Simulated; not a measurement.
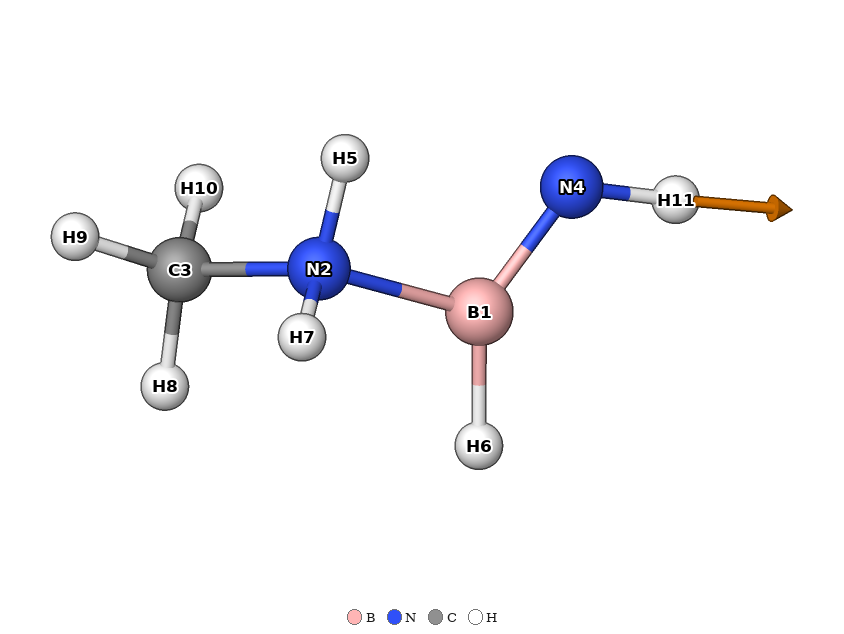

The arrows show one normal mode. Harmonic vibrations computed with RKS PBE0-D4/def2-TZVP at a stationary point of the same level.

Question: What kind of motion is it?

Answer: Mostly N–H stretching.

Question: Estimate its harmonic wavenumber.

Answer: 3587 cm⁻¹; it is mode 27 of 27 counted from the lowest.

The PBE0-D4/def2-TZVP vibrational analysis behind this (11 atoms in its input) took 77 s (wall time) on 4 threads of Arm Neoverse V1. The host was shared, and the program was a development build.
